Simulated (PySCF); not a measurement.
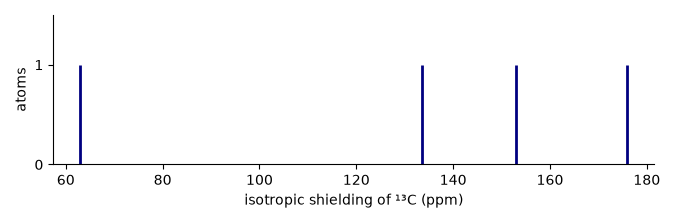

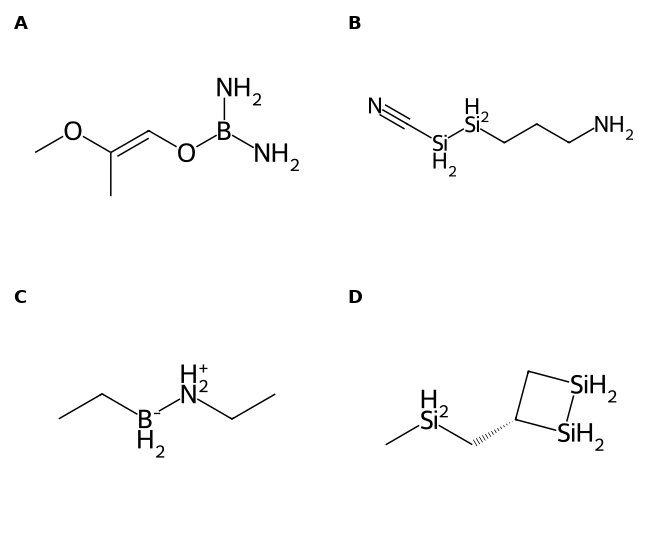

The sticks are computed shieldings of one of the molecules, for one fixed geometry (GFN2-xTB) with near-equal lines merged to their mean. Low shielding means a high chemical shift. Method: GIAO PBE0/pcSseg-1 NMR shielding, non-relativistic, gas phase (PySCF 2.14.0).

Match the spectrum to a structure.

B, `N#C[SiH2][SiH2]CCCN`. Its 4 C atoms give lines at 63.0, 133.7, 153.0, 175.9 ppm.

The geometry is semi-empirical. Around B, Si such bond lengths and angles can be off by a tenth of an ångström or more and by several degrees, and values that hang on the shape move with them.

Cost: 4 timed runs behind this (PBE0/pcSseg-1 NMR shielding; inputs of 20 to 21 atoms) took 46 s to 1.7 min of wall time each, on one thread of Arm Neoverse N1. The hosts were shared with other jobs.
